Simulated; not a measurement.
# Run report: Ti$_{3}$Al, single-point calculation

- system: Ti$_{3}$Al (16 atoms in the cell)
- method: DFT, PBE, plane waves, PAW, no spin polarisation

The structure was built on a prototype by a generator; it need not be a known phase. Figures and captions count atoms from 1; the log counts them from 0 in places.

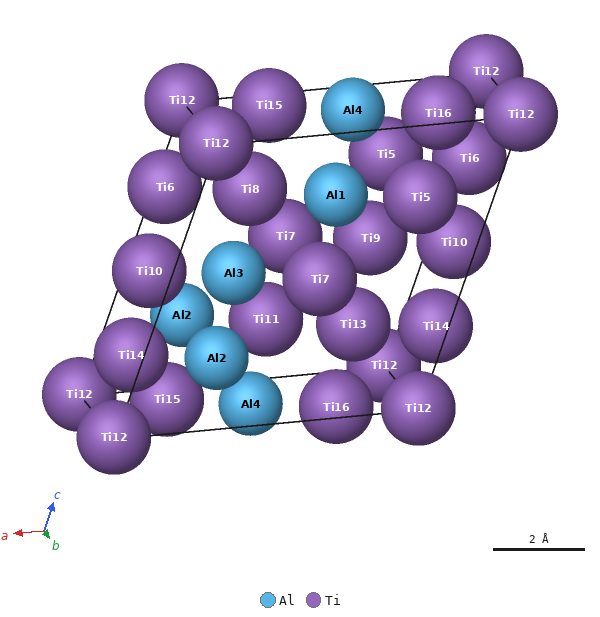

Fig. 1: The input geometry (spheres-only view of the cell of the calculation, seen at an oblique angle; atoms are numbered from 1 in the order of the input). An atom can appear more than once, as a periodic image.

## The input
```yaml
crystal:
  lattice:
    - [-4.044401, 4.045856, -4.033503]
    - [4.031886, 4.102312, 4.102584]
    - [4.113206, -4.114822, -4.1715]
  atoms:
    - { symbol: Al, position: [0.4975281846, 0.7497812437, 0.7450027121] }
    - { symbol: Al, position: [0.7527893589, 0.0055540058, 0.2524488878] }
    - { symbol: Al, position: [0.7522501615, 0.7497581754, 0.5042398717] }
    - { symbol: Al, position: [0.496979222, 0.4939763722, 0.9967598208] }
    - { symbol: Ti, position: [0.2505249289, 0.0010048959, 0.7502126469] }
    - { symbol: Ti, position: [0.0043999492, 0.2501704092, 0.7494027542] }
    - { symbol: Ti, position: [0.4951022875, 0.002174132, 0.4949449263] }
    - { symbol: Ti, position: [0.7546542062, 0.4973485696, 0.7542677547] }
    - { symbol: Ti, position: [0.2453730469, 0.2493458654, 0.4998187965] }
    - { symbol: Ti, position: [0.9992441327, 0.4985281983, 0.4990189195] }
    - { symbol: Ti, position: [0.5039881544, 0.2493454464, 0.248997203] }
    - { symbol: Ti, position: [0.0071610542, 0.0022097703, 0.0066419196] }
    - { symbol: Ti, position: [0.2426353087, 0.4973411473, 0.2426060214] }
    - { symbol: Ti, position: [0.0035999882, 0.7497913448, 0.2497600502] }
    - { symbol: Ti, position: [0.7458097275, 0.2502135148, 0.0002301607] }
    - { symbol: Ti, position: [0.2461549354, 0.7497284877, 0.9994763595] }
basis:
  ecutwfc: "29.4 Ry"
kpoints:
  mp_grid: { grid: [6, 6, 6] }
hamiltonian:
  xc: pbe
scf:
  occupations: { method: gaussian, width: 0.1 }
  n_extra_bands: 4
  mixing: { algorithm: msr1, beta: 0.1 }
output:
  forces: true
  eigenvalues: true
  stress: true
```

Launched with:
```bash
dft run input.yaml --threads 4 --pin off --max-ram 9216MiB --backend cpu --events-out ev --progress --plain --runs-dir out
```

## Output
```
Warning: basis.ecutwfc = 400.00737781602356 eV is below the records' recommended 420 eV, and the density's cutoff is lower with it unless basis.ecutrho_ratio is high enough to keep the records' density cutoff: compare with a run at a higher cutoff
scf.n_extra_bands = 4 over 78 filled bands (N_el = 156.0): the run solves 82 bands
Engine: dft, aarch64-unknown-linux-gnu
Pseudopotentials: kind: paw
Pseudopotential: Al, paw, valence charge 3, recommended cutoff 420 eV (normal), Al.paw
Pseudopotential: Ti, paw, valence charge 12, recommended cutoff 420 eV (normal), Ti.paw
Functional definition: PBE
  parameter kappa = 0.804
  parameter beta = 0.06672455060314922
  exchange = pbe_x(kappa = kappa, mu = beta*pi^2/3)
  correlation = pbe_c(beta = beta)
Crystal: 16 atoms, lattice volume = 272.234 Å³
Basis set: ecut = 400.00737781602356 eV, 4957 PW (Γ), exchange–correlation on 96×96×96 points (8 copies of the dense FFT grid, shifted against one another)
Bands: 82, of which v1, the nominal top of the filled ones, is band 78 counted from 1 (77 counted from 0)
Symmetry: 1 space group operations
Space group: P1 (ITA 1), of the structure as read, at distance tolerance 6.5e-5 Å
k-points: 112 of 216 (time reversal used)
Non-local potential: Al, projectors of the file, l = 0: 2, l = 1: 2, l = 2: 1
Non-local potential: Ti, projectors of the file, l = 0: 3, l = 1: 2, l = 2: 3, l = 3: 1
PAW form: soft (Blöchl's): semilocal exchange-correlation on the pseudo side does not see the compensation charge
PAW one-centre angular grid: Al, 110 points (default); XC on 64 Gauss nodes
PAW one-centre angular grid: Ti, 590 points (default); XC on 64 Gauss nodes
Initial density: superposition of atomic densities (neutral atoms: chi_scale 0, normalization atom), corrected by the library's trained network
Initial wavefunctions: pseudopotential atomic-orbital guess
Functional: x = pbe(κ = 0.804, μ = 0.2195149727645171), c = pbe(β = 0.06672455060314922)
SCF iter   1: F=—  HF=-32148.238621 eV  |F-HF|=—  |Δ(HF+E_count)|=         —  Δρ=4.94e-3  dr2=1.34e-1  ethr=1.77e-3  ⟨swp⟩=6.1  Hψ=40300  notcnv=0
preconditioner: auto → Kerker (q_TF=auto, 2.486 Å⁻¹)  [metal: Δε(μ)=0.005 eV  Ē_g=2.294 eV  σ=0.100 eV  W_gap=0.03  n_scr=78 (ndim 8)  ℏωp=17.4 eV  f_vac=0.000  D(μ)=20.06/eV (n_scr^D=224)]
SCF iter   2: F=—  HF=-32148.236770 eV  |F-HF|=—  |Δ(HF+E_count)|=   1.85e-3  Δρ=4.05e-3  dr2=7.22e-2  ethr=8.61e-5  ⟨swp⟩=1.4  Hψ=11778  notcnv=0
SCF iter   3: F=—  HF=-32148.233287 eV  |F-HF|=—  |Δ(HF+E_count)|=   3.48e-3  Δρ=2.39e-3  dr2=2.06e-2  ethr=4.63e-5  ⟨swp⟩=1.4  Hψ=9278  notcnv=0
SCF iter   4: F=—  HF=-32148.231846 eV  |F-HF|=—  |Δ(HF+E_count)|=   1.44e-3  Δρ=9.52e-4  dr2=3.85e-3  ethr=1.32e-5  ⟨swp⟩=2.0  Hψ=11413  notcnv=0
SCF iter   5: F=—  HF=-32148.231543 eV  |F-HF|=—  |Δ(HF+E_count)|=   3.03e-4  Δρ=4.34e-4  dr2=7.12e-4  ethr=2.47e-6  ⟨swp⟩=2.0  Hψ=12418  notcnv=0
SCF iter   6: F=—  HF=-32148.231468 eV  |F-HF|=—  |Δ(HF+E_count)|=   7.44e-5  Δρ=2.24e-4  dr2=1.73e-4  ethr=4.57e-7  ⟨swp⟩=2.0  Hψ=11451  notcnv=0
SCF iter   7: F=—  HF=-32148.231446 eV  |F-HF|=—  |Δ(HF+E_count)|=   2.19e-5  Δρ=8.68e-5  dr2=3.13e-5  ethr=1.11e-7  ⟨swp⟩=2.0  Hψ=11658  notcnv=0
SCF iter   8: F=—  HF=-32148.231396 eV  |F-HF|=—  |Δ(HF+E_count)|=   5.04e-5  Δρ=6.90e-5  dr2=2.55e-5  ethr=2.00e-8  ⟨swp⟩=2.0  Hψ=12028  notcnv=0
SCF iter   9: F=—  HF=-32148.231394 eV  |F-HF|=—  |Δ(HF+E_count)|=   1.54e-6  Δρ=3.06e-5  dr2=4.69e-6  ethr=1.63e-8  ⟨swp⟩=1.6  Hψ=9305  notcnv=0
SCF iter  10: F=—  HF=-32148.231394 eV  |F-HF|=—  |Δ(HF+E_count)|=   2.65e-7  Δρ=1.78e-5  dr2=1.94e-6  ethr=3.01e-9  ⟨swp⟩=2.0  Hψ=11462  notcnv=0
SCF iter  11: F=-32148.231394 eV  HF=-32148.231394 eV  |F-HF|=8.93e-9  |Δ(HF+E_count)|=   1.21e-7  Δρ=2.58e-6  dr2=1.94e-8  ethr=6.41e-11  ⟨swp⟩=3.8  Hψ=33003  notcnv=0
SCF 1 converged in 11 iterations: F = -32148.231394 eV  dr2 = 1.94e-8
  greatest PAW one-centre occupation: 0.999 electrons in one spin orbital (limit 2), on the Ti atom at site 13 (counted from 0), in its partial waves of l = 0
```

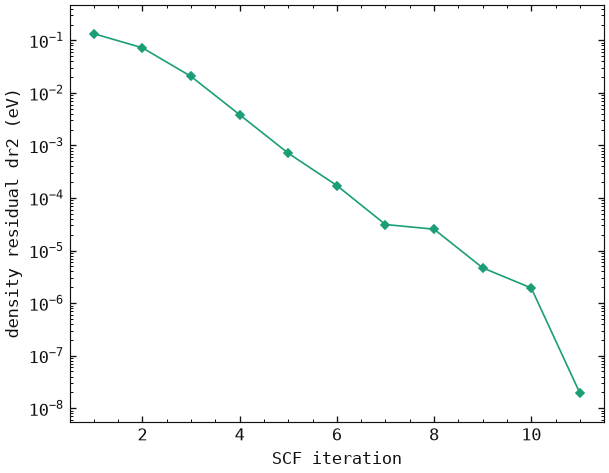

Fig. 2: Convergence of the self-consistent field: density residual dr2 against the SCF iteration. The residual falls at every step.

```
SCF converged after 11 iterations
Free energy (F): -32148.231394 eV
Harris-Foulkes:  -32148.231394 eV  (|F-HF|=8.93e-9)
Internal energy: -32148.128778 eV  (E = F + TS)
E sigma→0 (E₀):  -32148.180086 eV
Entropy (-TS):   -0.102616 eV (-6.413 meV/atom)
Fermi energy:    11.945395 eV
--- Per-component energies (eV) ---
  E_band       = -1980.732091
  E_kinetic    = 3362.306561
  E_local      = -12143.024468  (includes V_loc(G=0)·N_el)
  E_nonlocal   = 139.815875
  E_hartree    = 5153.703933
  E_xc         = -1329.364539
  E_vxc        = -1580.210419  (∫ρ·V_xc dr)
  E_paw        = -14441.927622  (= ΣΔE_a)
  E_vpaw       = -2067.028901  (= ΣTr[D̂ρ^β])
  E_aug_tail   = 0.002508  (compensation charges beyond the density's cutoff)
  E_ewald      = -12889.641026
  E_smearing   = -0.102616  (= −TS)
  E_closure    = 0.000000  (closes the sum)
  Σ components = -32148.231394   (vs F -32148.231394, Δ=0.00e0)
--- Forces (eV/Å), atoms counted from 1 ---
  atom   1  Al     0.00100094    -0.00117630    -0.00083130
  atom   2  Al    -0.00400529    -0.00433386    -0.00022341
  atom   3  Al    -0.00096055     0.00122616     0.00095510
  atom   4  Al     0.00440728     0.00399553     0.00011118
  atom   5  Ti    -0.00315886    -0.00293372    -0.00030482
  atom   6  Ti     0.00187382    -0.01397509     0.00093481
  atom   7  Ti    -0.00501911     0.00676282    -0.01815669
  atom   8  Ti     0.00502487    -0.00631989     0.01793155
  atom   9  Ti    -0.00141350     0.01413703    -0.00069202
  atom  10  Ti     0.00289068     0.00316663     0.00001919
  atom  11  Ti     0.01397785    -0.00135464     0.00043625
  atom  12  Ti     0.00688884    -0.00563390     0.01793797
  atom  13  Ti    -0.00730478     0.00544243    -0.01779220
  atom  14  Ti    -0.00309478     0.00298330    -0.00323246
  atom  15  Ti    -0.01421157     0.00070064    -0.00044897
  atom  16  Ti     0.00309780    -0.00268989     0.00335238
  max |Σ_I F_I| component: 6.34e-6 eV/Å
--- Stress (GPa, compression-positive) ---
       -0.025207       0.008685       0.015570
        0.008685      -0.029133      -0.015285
        0.015570      -0.015285       0.025582
  P = ⅓ Tr σ = -0.0096 GPa (-0.096 kbar)
--- Band table (eV; the first three rows and the last of 112) ---
  k-point 0: bands = ["-44.7064", "-44.6362", "-44.6323", "-44.6143", "-44.6047", "-44.6032", "-44.5791", "-44.5647", "-44.5557", "-44.5333", "-44.5297", "-44.5275", "-21.2016", "-21.1687", "-21.1477", "-21.1224", "-21.1123", "-21.0561", "-21.0510", "-21.0491", "-21.0480", "-20.9871", "-20.9761", "-20.9605", "-20.9601", "-20.9555", "-20.9539", "-20.8915", "-20.8495", "-20.8470", "-20.8464", "-20.8403", "-20.8179", "-20.8088", "-20.7769", "-20.7692", "-20.7522", "-20.7520", "-20.7456", "-20.7195", "-20.7185", "-20.6942", "-20.6679", "-20.6574", "-20.6358", "-20.6121", "-20.5966", "-20.5857", "3.9723", "6.9396", "6.9726", "7.1728", "8.0756", "8.6734", "8.9245", "9.1314", "9.1531", "9.3717", "9.4296", "9.6054", "9.7501", "9.8068", "9.8304", "10.0639", "10.5643", "10.6149", "10.7466", "11.2691", "11.2722", "11.5129", "11.5249", "11.5435", "11.5755", "11.5836", "11.7005", "11.7849", "11.7895", "11.8895", "11.9553", "12.1617", "12.3008", "12.3418"]
  k-point 1: bands = ["-44.7027", "-44.6430", "-44.6299", "-44.6174", "-44.6058", "-44.6012", "-44.5771", "-44.5685", "-44.5512", "-44.5340", "-44.5321", "-44.5244", "-21.1951", "-21.1614", "-21.1406", "-21.1232", "-21.1208", "-21.0771", "-21.0738", "-21.0496", "-21.0428", "-21.0116", "-21.0001", "-20.9657", "-20.9515", "-20.9242", "-20.9198", "-20.8919", "-20.8747", "-20.8523", "-20.8306", "-20.8100", "-20.8064", "-20.7938", "-20.7850", "-20.7658", "-20.7612", "-20.7434", "-20.7398", "-20.7204", "-20.7114", "-20.6948", "-20.6779", "-20.6600", "-20.6330", "-20.6247", "-20.6039", "-20.5967", "4.0893", "6.2916", "7.0181", "7.4890", "8.2161", "8.5926", "8.7728", "8.9475", "9.2347", "9.2936", "9.5724", "9.7515", "9.8137", "9.9643", "10.0287", "10.1810", "10.6219", "10.6766", "10.7871", "11.1328", "11.1936", "11.2635", "11.3025", "11.3906", "11.5510", "11.6036", "11.7321", "11.7715", "11.9013", "11.9340", "12.0001", "12.1236", "12.1372", "12.3497"]
  k-point 2: bands = ["-44.6930", "-44.6553", "-44.6291", "-44.6206", "-44.6095", "-44.5976", "-44.5746", "-44.5717", "-44.5450", "-44.5361", "-44.5338", "-44.5210", "-21.1836", "-21.1573", "-21.1468", "-21.1359", "-21.1138", "-21.0983", "-21.0912", "-21.0519", "-21.0431", "-21.0302", "-21.0104", "-20.9842", "-20.9316", "-20.9104", "-20.8901", "-20.8799", "-20.8625", "-20.8463", "-20.8308", "-20.8047", "-20.7939", "-20.7903", "-20.7770", "-20.7617", "-20.7493", "-20.7418", "-20.7278", "-20.7104", "-20.7060", "-20.6929", "-20.6869", "-20.6723", "-20.6638", "-20.6289", "-20.6224", "-20.6073", "4.4225", "5.6174", "6.8039", "7.6479", "8.1844", "8.4778", "8.7981", "9.0515", "9.2899", "9.5362", "9.5612", "9.8046", "10.0844", "10.1948", "10.3013", "10.3685", "10.6642", "10.7545", "10.8015", "10.8831", "10.9961", "11.0690", "11.1730", "11.2046", "11.3550", "11.5251", "11.6260", "11.7625", "11.8926", "11.9975", "12.0596", "12.0988", "12.2362", "12.4263"]
  k-point 111: bands = ["-44.6682", "-44.6606", "-44.6550", "-44.6145", "-44.6080", "-44.5967", "-44.5835", "-44.5758", "-44.5506", "-44.5367", "-44.5284", "-44.5091", "-21.2270", "-21.2040", "-21.1917", "-21.1836", "-21.0507", "-21.0494", "-21.0347", "-21.0335", "-21.0138", "-21.0127", "-20.9670", "-20.9611", "-20.9370", "-20.9342", "-20.9308", "-20.9172", "-20.8474", "-20.8388", "-20.8314", "-20.8080", "-20.8034", "-20.7871", "-20.7726", "-20.7518", "-20.7513", "-20.7331", "-20.7131", "-20.7082", "-20.6971", "-20.6898", "-20.6815", "-20.6767", "-20.6667", "-20.6656", "-20.6333", "-20.6303", "5.0571", "5.4405", "6.3540", "7.0535", "7.7382", "7.7727", "9.1131", "9.3350", "9.3684", "9.3888", "9.8991", "9.9777", "10.1896", "10.2344", "10.4065", "10.6551", "10.8499", "10.8734", "10.9935", "11.0180", "11.1016", "11.2906", "11.3006", "11.4882", "11.5069", "11.6060", "11.6849", "11.6971", "11.7217", "11.8724", "11.8926", "11.9381", "12.1881", "12.3975"]
```

## Key numbers

- outcome: converged
- space group (tolerance 0.01 Å): C2/m (12)
- electrons treated: 156
- free energy: −32148.2314 eV
- Fermi energy: 11.945 eV
- gap on the k-point mesh: none (metallic)
- pressure: −0.01 GPa
- largest force (length of the vector): 0.020 eV/Å
- hardware: 4 threads of Arm Neoverse V1, 24 GiB of memory available, shared host
- wall time: 87 s (CPU time 5.8 min)
- peak memory: 1.9 GiB

## Notes

Settings chosen away from the usual ones: basis.ecutwfc set to 29.4 Ry (from 420); scf.n_extra_bands set to 4; scf.mixing.algorithm set to msr1; scf.mixing.beta set to 0.1. These settings are looser than, or depart from, a standard set-up, so the numbers are not reference values for this system. Warnings of the run: the cutoff is below the recommended one.
